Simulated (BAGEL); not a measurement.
**doublet C2H3N2Si: levels of theory compared**

Wanted: a comparison of 3 runs (UHF/3-21G, ROHF/6-31G*, UHF/6-31G*) of doublet C2H3N2Si. 

Program for the calculation: BAGEL 1.2.2.

1 further run of the same task is left out (set aside as unsound or not needed).

## (1) The system as given

C2H3N2Si has 8 atoms, charge 0, and is taken as a doublet. SMILES of the parent species: `C=N[SiH-]C#N`. The coordinates come from a GFN2-xTB relaxation. This is one conformer, not always the lowest. That shape belongs to the parent species and isn't relaxed for this state.

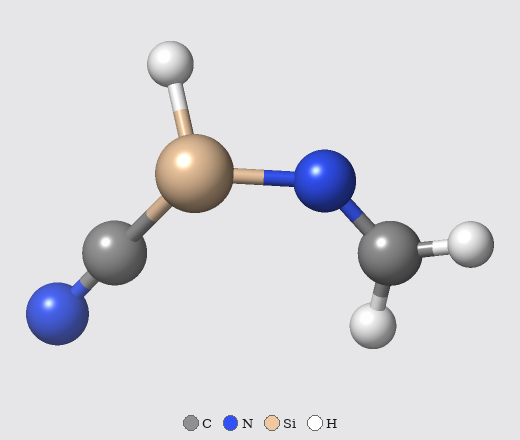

The structure, seen from a chosen angle (carbon grey, nitrogen blue, silicon light orange, hydrogen white).

## (2) The energy at UHF/3-21G (density fitting with qzvpp-jkfit) (run 1)

Contents of input.json:

```json
{ "bagel" : [

{
  "title" : "molecule",
  "basis" : "3-21g",
  "df_basis" : "qzvpp-jkfit",
  "angstrom" : true,
  "geometry" : [
    { "atom" : "C", "xyz" : [   -0.865210,    0.802790,    1.228330 ] },
    { "atom" : "N", "xyz" : [   -0.632520,   -0.386970,    0.820540 ] },
    { "atom" : "Si", "xyz" : [    0.505330,   -1.080850,   -0.194820 ] },
    { "atom" : "C", "xyz" : [    1.211410,   -0.155410,   -1.613510 ] },
    { "atom" : "N", "xyz" : [    1.917180,    0.416080,   -2.343370 ] },
    { "atom" : "H", "xyz" : [   -0.487020,    1.719820,    0.759240 ] },
    { "atom" : "H", "xyz" : [   -1.493220,    0.955010,    2.108220 ] },
    { "atom" : "H", "xyz" : [   -0.155950,   -2.270460,   -0.764620 ] }
  ]
},
{ "title" : "uhf", "charge" : 0, "nopen" : 1 },
{ "title" : "print", "file" : "orbitals.molden", "orbitals" : true }

]}
```

Launch:

```bash
BAGEL_NUM_THREADS=1 BAGEL input.json > input.out
```

The program printed:

```text
* using 1 threads per process

  ===============================================================
  ===============================================================

  *** Geometry ***

  { "atom" : "C", "xyz" : [     -1.635010,      1.517053,      2.321207 ] },
  { "atom" : "N", "xyz" : [     -1.195290,     -0.731267,      1.550596 ] },
  { "atom" : "Si", "xyz" : [      0.954935,     -2.042510,     -0.368156 ] },
[... 4 lines of this table left out ...]
  { "atom" : "H", "xyz" : [     -0.294703,     -4.290548,     -1.444922 ] },

  Number of auxiliary basis functions:      486

  Since a DF basis is specified, we compute 2- and 3-index integrals:
    o Being stored without compression. Storage requirement is 0.012 GB

  Number of basis functions:       55
  Number of electrons      :       43

    * METHOD: MOLECULE                             0.17

  *** Open-shell HF ***

  === Nuclear Repulsion ===
   175.9317004659

      * DIIS with orbital gradients will be used.

  === UHF iteration (3-21g) ===
      0       -472.46163374          0.05356257           0.08
      1       -472.56146080          0.04707173           0.08
      2       -472.58256839          0.04537173           0.08
[... 30 lines of this table left out ...]
     33       -472.69061836          0.00000001           0.08
    * SCF iteration converged.

    * S^2 (UHF) is 1.0585

    * Permanent dipole moment:
           (    0.325930,    -0.171565,    -0.943491) a.u.

    * METHOD: UHF                                  2.87

    * METHOD: PRINT                                0.01

  ===============================================================
```

It took 3.3 s on 1 thread of Arm Neoverse V2, shared host.

## (3) A single-point energy at ROHF/6-31G(d) (density fitting with qzvpp-jkfit, spherical functions) (run 2)

Changes to input.json since step 2:

```diff
@@ -4,3 +4,3 @@
   "title" : "molecule",
-  "basis" : "3-21g",
+  "basis" : "6-31gs.json",
   "df_basis" : "qzvpp-jkfit",
@@ -18,3 +18,3 @@
 },
-{ "title" : "uhf", "charge" : 0, "nopen" : 1 },
+{ "title" : "rohf", "nopen" : 1 },
 { "title" : "print", "file" : "orbitals.molden", "orbitals" : true }
```

The basis set 6-31G* is read from a file made from the Basis Set Exchange's data (not shown).

Launch:

```bash
BAGEL_NUM_THREADS=1 BAGEL input.json > input.out
```

The program printed:

```text
* using 1 threads per process

  ===============================================================
  ===============================================================

  *** Geometry ***

  { "atom" : "C", "xyz" : [     -1.635010,      1.517053,      2.321207 ] },
  { "atom" : "N", "xyz" : [     -1.195290,     -0.731267,      1.550596 ] },
  { "atom" : "Si", "xyz" : [      0.954935,     -2.042510,     -0.368156 ] },
[... 4 lines of this table left out ...]
  { "atom" : "H", "xyz" : [     -0.294703,     -4.290548,     -1.444922 ] },

  Number of auxiliary basis functions:      486

  Since a DF basis is specified, we compute 2- and 3-index integrals:
    o Being stored without compression. Storage requirement is 0.025 GB

  Number of basis functions:       80
  Number of electrons      :       43

    * METHOD: MOLECULE                             0.22

  *** Open-shell HF ***

  === Nuclear Repulsion ===
   175.9317004659

      * DIIS with orbital gradients will be used.

  === ROHF iteration (6-31gs.json) ===
      0       -474.88761391          0.04990477           0.13
      1       -475.02563899          0.04480622           0.13
      2       -475.07197694          0.04003590           0.13
[... 18 lines of this table left out ...]
     21       -475.24048992          0.00000001           0.13
    * SCF iteration converged.

    * S^2 (ROHF) is 0.7500

    * Permanent dipole moment:
           (    0.655127,    -0.285677,    -1.159267) a.u.

    * METHOD: ROHF                                 3.05

    * METHOD: PRINT                                0.01

  ===============================================================
```

Run time: 3.6 s. Hardware: 1 thread of Arm Neoverse V2, shared host; peak memory 0.11 GiB.

## (4) The energy at UHF/6-31G(d) (density fitting with qzvpp-jkfit, spherical functions) (run 3)

Contents of input.json:

```json
{ "bagel" : [

{
  "title" : "molecule",
  "basis" : "6-31gs.json",
  "df_basis" : "qzvpp-jkfit",
  "angstrom" : true,
  "geometry" : [
    { "atom" : "C", "xyz" : [      -0.865210,       0.802790,       1.228330 ] },
    { "atom" : "N", "xyz" : [      -0.632520,      -0.386970,       0.820540 ] },
    { "atom" : "Si", "xyz" : [       0.505330,      -1.080850,      -0.194820 ] },
    { "atom" : "C", "xyz" : [       1.211410,      -0.155410,      -1.613510 ] },
    { "atom" : "N", "xyz" : [       1.917180,       0.416080,      -2.343370 ] },
    { "atom" : "H", "xyz" : [      -0.487020,       1.719820,       0.759240 ] },
    { "atom" : "H", "xyz" : [      -1.493220,       0.955010,       2.108220 ] },
    { "atom" : "H", "xyz" : [      -0.155950,      -2.270460,      -0.764620 ] }
  ]
},

{ "title" : "uhf", "nopen" : 1 },

{ "title" : "print", "file" : "orbitals.molden", "orbitals" : true }

]}
```

The basis set 6-31G* is read from a file made from the Basis Set Exchange's data (not shown).

Launch:

```bash
BAGEL_NUM_THREADS=1 BAGEL input.json > input.out
```

The program printed:

```text
* using 1 threads per process

  ===============================================================
  ===============================================================

  *** Geometry ***

  { "atom" : "C", "xyz" : [     -1.635010,      1.517053,      2.321207 ] },
  { "atom" : "N", "xyz" : [     -1.195290,     -0.731267,      1.550596 ] },
  { "atom" : "Si", "xyz" : [      0.954935,     -2.042510,     -0.368156 ] },
[... 4 lines of this table left out ...]
  { "atom" : "H", "xyz" : [     -0.294703,     -4.290548,     -1.444922 ] },

  Number of auxiliary basis functions:      486

  Since a DF basis is specified, we compute 2- and 3-index integrals:
    o Being stored without compression. Storage requirement is 0.025 GB

  Number of basis functions:       80
  Number of electrons      :       43

    * METHOD: MOLECULE                             0.22

  *** Open-shell HF ***

  === Nuclear Repulsion ===
   175.9317004659

      * DIIS with orbital gradients will be used.

  === UHF iteration (6-31gs.json) ===
      0       -474.88761391          0.04990477           0.13
      1       -475.03276713          0.04456565           0.13
      2       -475.08078606          0.03969544           0.13
[... 38 lines of this table left out ...]
     41       -475.24717887          0.00000001           0.13
    * SCF iteration converged.

    * S^2 (UHF) is 0.9954

    * Permanent dipole moment:
           (    0.560974,    -0.166595,    -1.065193) a.u.

    * METHOD: UHF                                  5.61

    * METHOD: PRINT                                0.01

  ===============================================================
```

It took 6 s on 1 thread of Arm Neoverse V2, shared host; peak memory 0.11 GiB.

## (5) Overview of the runs

```csv
run,level,energy (Eh),dipole moment (D),⟨S²⟩,wall time
1,UHF/3-21G (density fitting with qzvpp-jkfit),-472.690618,2.57,1.058,3.3 s
2,"ROHF/6-31G* (density fitting with qzvpp-jkfit, spherical functions)",-475.240490,3.46,0.750,3.6 s
3,"UHF/6-31G* (density fitting with qzvpp-jkfit, spherical functions)",-475.247179,3.09,0.995,6 s
```

## (6) Results

| quantity | value |
| --- | --- |
| run 3: total energy | -475.24718 Eh |
| run 3: dipole moment | 3.09 D |
| run 3: ⟨S²⟩ | 0.995 |

**Reading.** The dipole moment (its size) runs from 2.57 D (UHF/3-21G) to 3.46 D (ROHF/6-31G*). The two ends differ in method and basis. Spin contamination of the reference: run 1 ⟨S²⟩ = 1.06, run 3 ⟨S²⟩ = 1.00. All runs together took 13 s, the longest 6 s.
